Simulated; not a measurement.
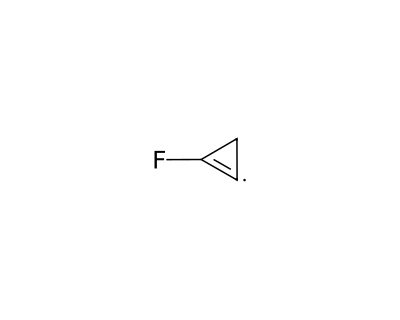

A structural formula. State: neutral, doublet.

**Transcribe the drawing into SMILES.**

FC1=[C]C1

**Give the formula, hydrogens included.**

C3H2F.

**An optimisation with PBE0-D4/def2-TZVP gave a structure of which point group?**

Cs.

The parts below concern this one geometry. Atoms keep their numbers from picture to picture. Computed geometry: PBE0-D4/def2-TZVP optimisation. No frequency run is at hand to confirm it as a minimum.

Shape

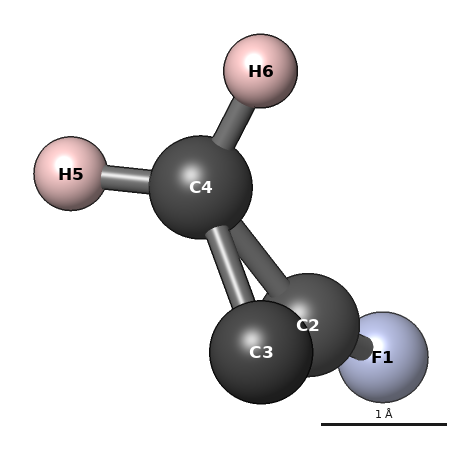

No frequency run is at hand to confirm it as a minimum.

Give these bond angles: F1–C2–C3, F1–C2–C4, C3–C2–C4, C2–C3–C4, C2–C4–C3, C2–C4–H5, C3–C4–H5, H5–C4–H6.

| angle | degrees |
| --- | --- |
| F1–C2–C3 | 156.1 |
| F1–C2–C4 | 139.6 |
| C3–C2–C4 | 64.3 |
| C2–C3–C4 | 66.3 |
| C2–C4–C3 | 49.4 |
| C2–C4–H5 | 118.9 |
| C3–C4–H5 | 120.0 |
| H5–C4–H6 | 114.4 |

Dipole moment

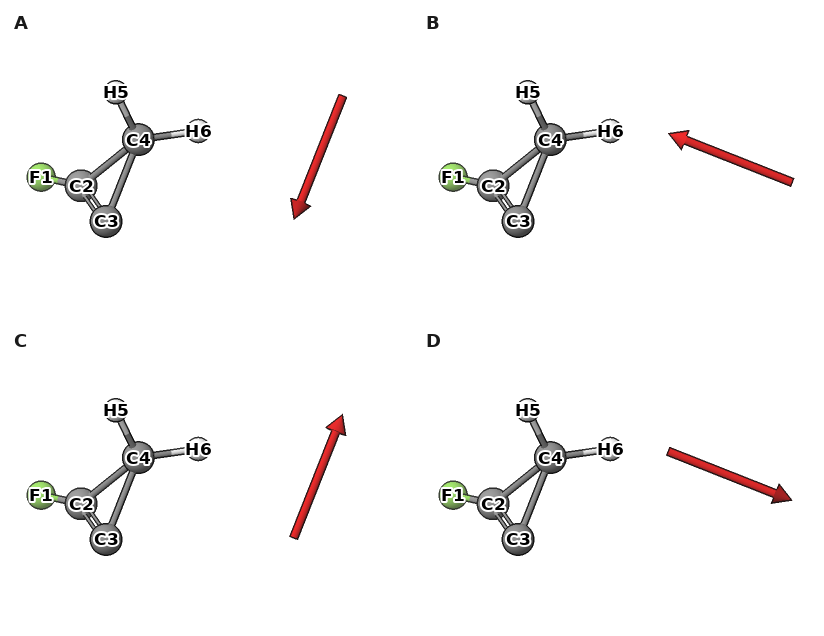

The same molecule four times, each with an arrow. No frequency run is at hand to confirm it as a minimum. Level of theory: UKS PBE0-D4/def2-TZVP.

**Which arrow points along the dipole moment, from the negative to the positive end?**

C. The dipole moment is 1.17 D; it points from the side of C3 to the side of H5, H6 (the outermost atoms at the two ends).

Electronic properties

No frequency run is at hand to confirm it as a minimum. Properties computed with UKS PBE0-D4/def2-TZVPP.

**Estimate the ⟨S²⟩ of the determinant.**

0.761.

**What is the HOMO energy (Kohn–Sham orbital)?**

−7.49 eV.

Charges

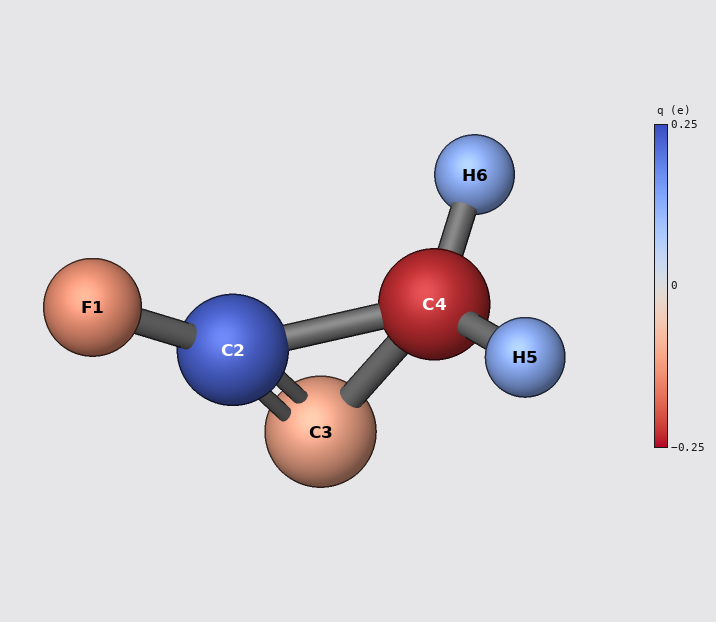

Atoms are coloured by their Mulliken charges. No frequency run is at hand to confirm it as a minimum. Method: UKS PBE0-D4/def2-TZVP.

Give the Mulliken charges atom by atom.

```tsv
atom	value (e)
F1	−0.13
C2	0.22
C3	−0.11
C4	−0.23
H5	0.12
H6	0.12
```

Mulliken values depend strongly on the basis set and can even reverse the polarity of a bond.

Wall time of the runs with 6 atoms in the input: PBE0-D4/def2-TZVPP, 3.1 s; PBE0-D4/def2-TZVP relaxation, 23 s. They ran on 2 threads of Arm Neoverse V2. Launch command: `dft run in.yaml --threads 2 --pin off --events-out ev --progress --plain --max-ram 4352MiB`. The times give a sense of scale, and aren't a controlled comparison. The hosts were shared, so the times are rough. The program was a development build.
